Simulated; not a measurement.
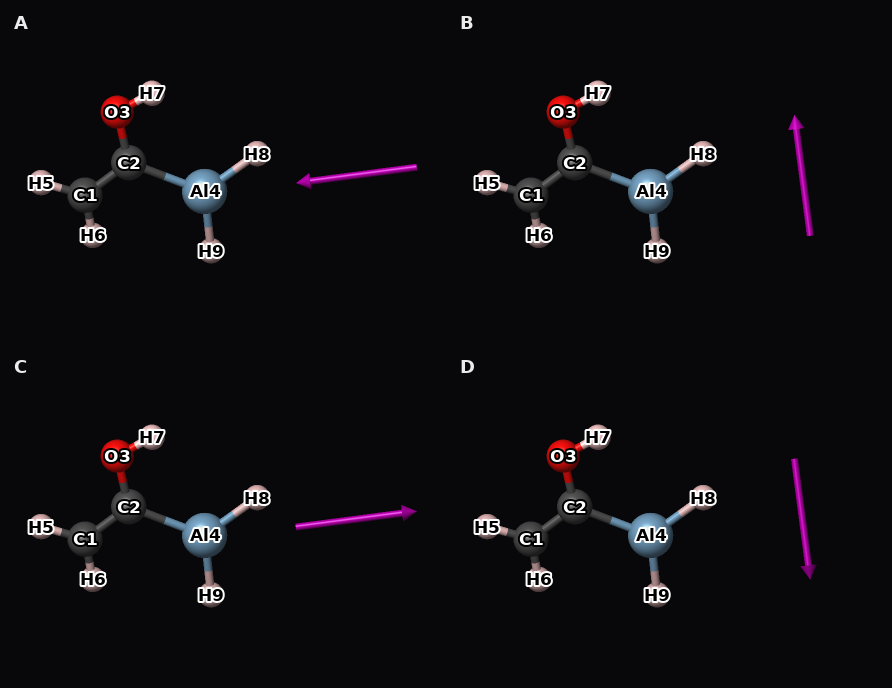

The same molecule four times, each with an arrow. The computed structure is the end point of a PBE0-D4/def2-TZVP optimisation. No frequency run is at hand to confirm it as a minimum. Method: RKS PBE0-D4/def2-TZVP.

Which arrow points along the dipole moment, from the negative to the positive end?

Answer. C. The dipole moment is 1.05 D; it points from the side of H5 to the side of H8 (the outermost atoms at the two ends).

Cost: the PBE0-D4/def2-TZVP run behind this (9 atoms in its input) took 26 s on 2 threads of Arm Neoverse V1. The host was shared with other jobs. The program was a development build.
